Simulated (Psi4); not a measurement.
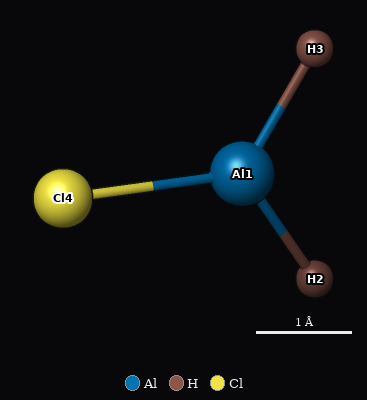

**Figure 1.** The structure as given in the input (ball-and-stick view, seen at a tilt; atoms are numbered from 1 in the order of the input). Sticks mark near contacts. Bond lengths as drawn: Al–Cl 2.01 Å and Al–H 1.54 Å.

# Field calculation of AlH₂Cl

The run: field calculation of AlH₂Cl. Method and program: MP2-F12/aug-cc-pVDZ, RHF, in an applied electric field (Psi4 1.11).

The geometry comes from this level: GFN2-xTB.

## The input (job.py)
```python
import psi4

psi4.set_memory('1600 MB')
psi4.set_num_threads(1)
psi4.set_output_file('psi4.out', False)

with open('alclh2.xyz') as f:
    atoms = ''.join(f.readlines()[2:])
geom = psi4.geometry('0 1\n' + atoms + 'symmetry c1\nno_reorient\nno_com')

options = {'basis': 'aug-cc-pVDZ', 'reference': 'rhf', 'scf_type': 'df', 'freeze_core': True, 'perturb_h': True, 'perturb_with': 'dipole', 'perturb_dipole': [-0.0, -0.0, -0.02]}
psi4.set_options(options)

E = psi4.energy("mp2-f12", molecule=geom)
print(f'total energy {E:.8f} hartree = {E * 27.211386:.5f} eV')
```

## File alclh2.xyz
```
4
AlClH2
Al     0.049780     0.082930    -0.002200
H      1.587020     0.109500     0.013310
H     -0.651090     1.451440    -0.019500
Cl    -0.985710    -1.643880     0.008400
```

Hardware: 1 thread of AMD EPYC (Zen 3), 24 GiB of memory available, shared host.

Launch command:
```bash
python job.py
```

## Output
```
Psi4 1.11 release

   => Loading Basis Set <=

    Name: AUG-CC-PVDZ
    Role: ORBITAL
    Keyword: BASIS

         ---------------------------------------------------------
                                   SCF
                              RHF Reference
                        1 Threads,   1525 MiB Core
         ---------------------------------------------------------

  ==> Geometry <==

    Molecular point group: c1
    Full point group: C1

    Geometry (in Angstrom), charge = 0, multiplicity = 1:

       Center              X                  Y                   Z               Mass
    ------------   -----------------  -----------------  -----------------  -----------------
         AL           0.049780000000     0.082930000000    -0.002200000000    26.981538530000
         H            1.587020000000     0.109500000000     0.013310000000     1.007825032230
         H           -0.651090000000     1.451440000000    -0.019500000000     1.007825032230
         CL          -0.985710000000    -1.643880000000     0.008400000000    34.968852682000

  Running in c1 symmetry.

  Rotational constants: A =      4.91155  B =      0.12928  C =      0.12596 [cm^-1]
  Rotational constants: A = 147244.53762  B =   3875.64707  C =   3776.25663 [MHz]
  Nuclear repulsion =   73.007367088355224

  Charge       = 0
  Multiplicity = 1
  Electrons    = 32
  Nalpha       = 16
  Nbeta        = 16

  ==> Algorithm <==

  SCF Algorithm Type is DF.
  DIIS enabled.
  MOM disabled.
  Fractional occupation disabled.
  Guess Type is SAD.
  Energy threshold   = 1.00e-08
  Density threshold  = 1.00e-08
  Integral threshold = 1.00e-12

  ==> Primary Basis <==

  Basis Set: AUG-CC-PVDZ
    Blend: AUG-CC-PVDZ
    Number of shells: 32
    Number of basis functions: 72
    Number of Cartesian functions: 76
    Spherical Harmonics?: true
    Max angular momentum: 2

   => Loading Basis Set <=

    Name: (AUG-CC-PVDZ AUX)
    Role: RIFIT
    Keyword: DF_BASIS_F12

  ==> Integral Setup <==

  DFHelper Memory: AOs need 0.010 GiB; user supplied 1.118 GiB.
  SCF_SUBTYPE=INCORE selected. In-core MEM_DF algorithm will be used.
  Using in-core AOs.

  ==> MemDFJK: Density-Fitted J/K Matrices <==

    J tasked:                   Yes
    K tasked:                   Yes
    wK tasked:                   No
    Memory [MiB]:              1144
    Algorithm:                 Core
    Schwarz Cutoff:           1E-12
    Mask sparsity (%):       0.0000
    Fitting Condition:        1E-10

   => Auxiliary Basis Set <=

  Basis Set: (AUG-CC-PVDZ AUX)
    Blend: AUG-CC-PVDZ-RI
    Number of shells: 74
    Number of basis functions: 230
    Number of Cartesian functions: 270
    Spherical Harmonics?: true
    Max angular momentum: 3

  Perturbing V by -0.020000 mu(z).
  Minimum eigenvalue in the overlap matrix is 1.1584006226E-03.
  Reciprocal condition number of the overlap matrix is 1.8540040075E-04.
    Using symmetric orthogonalization.

  ==> Pre-Iterations <==

  SCF Guess: Superposition of Atomic Densities via on-the-fly atomic UHF (no occupation information).

   -------------------------
    Irrep   Nso     Nmo
   -------------------------
     A         72      72
   -------------------------
    Total      72      72
   -------------------------

  ==> Iterations <==

                           Total Energy        Delta E     RMS |[F,P]|

   @DF-RHF iter SAD:  -702.12333590686922   -7.02123e+02   0.00000e+00
   @DF-RHF iter   1:  -702.63337453271311   -5.10039e-01   1.91105e-03 ADIIS/DIIS
   @DF-RHF iter   2:  -702.64533454104549   -1.19600e-02   5.95455e-04 ADIIS/DIIS
   @DF-RHF iter   3:  -702.64655658568518   -1.22204e-03   1.25057e-04 ADIIS/DIIS
   @DF-RHF iter   4:  -702.64666412087422   -1.07535e-04   2.09328e-05 DIIS
   @DF-RHF iter   5:  -702.64666794273342   -3.82186e-06   6.11964e-06 DIIS
   @DF-RHF iter   6:  -702.64666821654384   -2.73810e-07   1.30353e-06 DIIS
   @DF-RHF iter   7:  -702.64666823128471   -1.47409e-08   2.12658e-07 DIIS
   @DF-RHF iter   8:  -702.64666823169307   -4.08363e-10   3.81240e-08 DIIS
   @DF-RHF iter   9:  -702.64666823170603   -1.29603e-11   7.49172e-09 DIIS
  Energy and wave function converged.

  ==> Post-Iterations <==

    Orbital Energies [Eh]
    ---------------------

    Doubly Occupied:

       1A   -104.838987     2A    -58.513505     3A    -10.558929
       4A     -8.022913     5A     -8.020665     6A     -8.020388
       7A     -4.927187     8A     -3.239514     9A     -3.239201
      10A     -3.236691    11A     -1.098910    12A     -0.601374
      13A     -0.502294    14A     -0.496776    15A     -0.484299
      16A     -0.429097

    Virtual:

      17A     -0.075093    18A      0.019238    19A      0.025701
      20A      0.037567    21A      0.080069    22A      0.097639
      23A      0.112874    24A      0.117350    25A      0.137033
      26A      0.141394    27A      0.168570    28A      0.169807
      29A      0.180743    30A      0.193277    31A      0.203810
      32A      0.244370    33A      0.275945    34A      0.297663
      35A      0.302946    36A      0.340290    37A      0.367528
      38A      0.370400    39A      0.400796    40A      0.415106
      41A      0.436386    42A      0.459251    43A      0.464030
      44A      0.473170    45A      0.523224    46A      0.543824
      47A      0.547283    48A      0.624633    49A      0.650599
      50A      0.710509    51A      0.721763    52A      0.752175
      53A      0.845358    54A      0.871189    55A      0.932875
      56A      0.964285    57A      1.003610    58A      1.132078
      59A      1.157807    60A      1.301811    61A      1.423766
      62A      1.430789    63A      1.462865    64A      1.480149
      65A      1.489982    66A      1.633195    67A      1.902322
      68A      1.910276    69A      1.922273    70A      1.999994
      71A      2.129051    72A      2.215989

    Final Occupation by Irrep:
              A
    DOCC [    16 ]
    NA   [    16 ]
    NB   [    16 ]

  @DF-RHF Final Energy:  -702.64666823170603

   => Energetics <=

    Nuclear Repulsion Energy =             73.0073670883552239
    One-Electron Energy =               -1118.8466120585512726
    Two-Electron Energy =                 343.1925767384900041
    Total Energy =                       -702.6466682317059167

Computation Completed

Properties will be evaluated at   0.000000,   0.000000,   0.000000 [a0]

Properties computed using the SCF density matrix

 Multipole Moments:

 ------------------------------------------------------------------------------------
     Multipole            Electronic (a.u.)      Nuclear  (a.u.)        Total (a.u.)
 ------------------------------------------------------------------------------------

 L = 1.  Multiply by 2.5417464519 to convert [e a0] to [Debye]
 Dipole X            :         28.8216924          -28.6747042            0.1469882
 Dipole Y            :         48.0660116          -47.8231668            0.2428448
 Dipole Z            :          0.4355552            0.2041093            0.6396646
 Magnitude           :                                                    0.6998213

 ------------------------------------------------------------------------------------

	total time  =          1 seconds =       0.02 minutes

  //>>>>>>>>>>>>>>>>>>>>>>>>>>>>>>>>>>>//
  //               DFMP2               //
  //<<<<<<<<<<<<<<<<<<<<<<<<<<<<<<<<<<<//

   => Loading Basis Set <=

    Name: (AUG-CC-PVDZ AUX)
    Role: RIFIT
    Keyword: DF_BASIS_F12

	 --------------------------------------------------------
	                          DF-MP2
	      2nd-Order Density-Fitted Moller-Plesset Theory
	              RMP2 Wavefunction,   1 Threads

	 --------------------------------------------------------

   => Auxiliary Basis Set <=

  Basis Set: (AUG-CC-PVDZ AUX)
    Blend: AUG-CC-PVDZ-RI
    Number of shells: 74
    Number of basis functions: 230
    Number of Cartesian functions: 270
    Spherical Harmonics?: true
    Max angular momentum: 3

	 --------------------------------------------------------
	                 NBF =    72, NAUX =   230
	 --------------------------------------------------------
	   CLASS    FOCC     OCC    AOCC    AVIR     VIR    FVIR
	   PAIRS      10      16       6      56      56       0
	 --------------------------------------------------------

	-----------------------------------------------------------
	 ==================> DF-MP2 Energies <====================
	-----------------------------------------------------------
	 Reference Energy          =    -702.6466682317060304 [Eh]
	 Singles Energy            =      -0.0000000000000000 [Eh]
	 Same-Spin Energy          =      -0.0471790979902262 [Eh]
	 Opposite-Spin Energy      =      -0.1683572449454152 [Eh]
	 Correlation Energy        =      -0.2155363429356413 [Eh]
	 Total Energy              =    -702.8622045746416234 [Eh]
	-----------------------------------------------------------
	 ================> DF-SCS-MP2 Energies <==================
	-----------------------------------------------------------
	 SCS Same-Spin Scale       =       0.3333333333333333 [-]
	 SCS Opposite-Spin Scale   =       1.2000000000000000 [-]
	 SCS Same-Spin Energy      =      -0.0157263659967421 [Eh]
	 SCS Opposite-Spin Energy  =      -0.2020286939344982 [Eh]
	 SCS Correlation Energy    =      -0.2177550599312402 [Eh]
	 SCS Total Energy          =    -702.8644232916373085 [Eh]
	-----------------------------------------------------------

	total time  =          1 seconds =       0.02 minutes

  //>>>>>>>>>>>>>>>>>>>>>>>>>>>>>>>>>>>//
  //              MP2-F12              //
  //<<<<<<<<<<<<<<<<<<<<<<<<<<<<<<<<<<<//

 -----------------------------------------------------------
                      DF-MP2-F12/3C(FIX)
             Density-Fitted Explicitly Correlated
               2nd Order Moeller-Plesset Theory
                RMP2 Wavefunction,  1 Threads

 -----------------------------------------------------------

 Using DF INCORE algorithm

 ===> Forming the OBS and CABS <===

  Orbital Basis Set (OBS)
  Basis Set: AUG-CC-PVDZ
    Blend: AUG-CC-PVDZ
    Number of shells: 32
    Number of basis functions: 72
    Number of Cartesian functions: 76
    Spherical Harmonics?: true
    Max angular momentum: 2

  Complementary Auxiliary Basis Set (CABS)
    Orthogonalizing basis for space RIBS.
    0 linear dependencies will be 'removed'.
    Projecting out 'ALL' from 'RIBS' to obtain space 'CABS'
    0 linear dependencies will be 'removed'.
        Orbital space before projecting out:    (n = 1): 256
        Orbital space after projecting out:     (n = 1): 184

  Basis Set: CABS
    Blend: AUG-CC-PVDZ + AUG-CC-PVDZ-OPTRI
    Number of shells: 84
    Number of basis functions: 256
    Number of Cartesian functions: 302
    Spherical Harmonics?: true
    Max angular momentum: 4

  Auxiliary Basis Set
  Basis Set: (AUG-CC-PVDZ AUX)
    Blend: AUG-CC-PVDZ-RI
    Number of shells: 74
    Number of basis functions: 230
    Number of Cartesian functions: 270
    Spherical Harmonics?: true
    Max angular momentum: 3

  Frozen Core Orbitals:  10

  ----------------------------------------
      NOCC   NOBS   NCABS    NRI   NAUX
  ----------------------------------------
        16     72     184    256    230
  ----------------------------------------

 ===> Forming the Integrals <===
 No screening will be used to compute integrals
   Fock Matrix
   One-Electron Integrals
     Forming J
     Forming K

 ===> Forming the F12 Intermediate Tensors <===
   [J_AB]^(-1)
   V Intermediate
   X Intermediate
   C Intermediate
   B Intermediate

 ===> Computing F12/3C(FIX) Energy Correction <===

  i   j  |     E_F12(Singlet)     E_F12(Triplet)            E_F12
 ----------------------------------------------------------------------
 11  11  |    -0.003337261796     0.000000000000      -0.003337261796
 11  12  |    -0.004565788422    -0.000707748049      -0.005273536471
 11  13  |    -0.004879780015    -0.000720860557      -0.005600640572
 11  14  |    -0.006675349368    -0.001346012424      -0.008021361792
 11  15  |    -0.008459635746    -0.001680152223      -0.010139787969
 11  16  |    -0.002084334285    -0.000463137373      -0.002547471659
 12  12  |    -0.002385170090     0.000000000000      -0.002385170090
 12  13  |    -0.004573721623    -0.000283569971      -0.004857291594
 12  14  |    -0.002579354154    -0.001030150770      -0.003609504924
 12  15  |    -0.002368600538    -0.001255635569      -0.003624236107
 12  16  |    -0.002908053467    -0.000545072777      -0.003453126244
 13  13  |    -0.002531454647     0.000000000000      -0.002531454647
 13  14  |    -0.002374488335    -0.001080090881      -0.003454579216
 13  15  |    -0.002197511348    -0.001227236871      -0.003424748219
 13  16  |    -0.003436132852    -0.000479207966      -0.003915340818
 14  14  |    -0.003639955846     0.000000000000      -0.003639955846
 14  15  |    -0.003162759281    -0.001926359067      -0.005089118347
 14  16  |    -0.003295734772    -0.000121846176      -0.003417580948
 15  15  |    -0.005501311304     0.000000000000      -0.005501311304
 15  16  |    -0.001069114622    -0.000631120145      -0.001700234768
 16  16  |    -0.002631334237     0.000000000000      -0.002631334237

 ===> DF-MP2-F12/3C(FIX) Energies <===

     RHF Reference Energy:              -702.646668231706
     CABS Singles Correction:            -0.025692166695
     CABS-corrected Reference Energy:   -702.672360398401
     MP2 Correlation Energy:             -0.215536342936
     F12/3C(FIX) Correction Energy:      -0.088155047567
     MP2-F12/3C(FIX) Correlation Energy: -0.303691390502
  Total DF-MP2-F12/3C(FIX) Energy:      -702.976051788904

	total time  =          8 seconds =       0.13 minutes
```

## Standard output
```
total energy -702.97605179 hartree = -19128.95269 eV
```

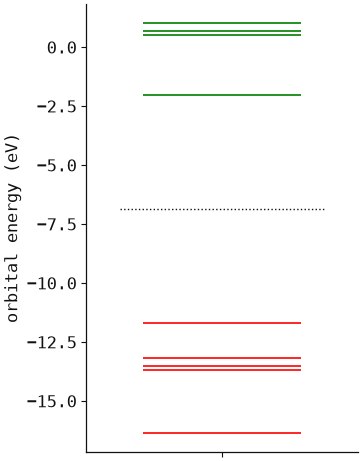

**Figure 2.** Orbital energies near the frontier (SCF reference); the dotted line parts filled from empty levels, and levels within 0.02 eV of each other stand side by side. Highest filled −11.68 eV, lowest empty −2.04 eV, 9.64 eV apart.

## Results in brief

| quantity | value |
| --- | --- |
| outcome | converged |
| total energy | −702.976052 hartree |
| SCF energy | −702.646668 hartree |
| MP2 energy | −702.862205 hartree |
| correlation energy | −0.303691 hartree |
| basis functions | 72 |
| HOMO of the SCF reference | −11.68 eV |
| LUMO of the SCF reference | −2.04 eV |
| wall time | 11 s |
| peak memory | 0.75 GiB |
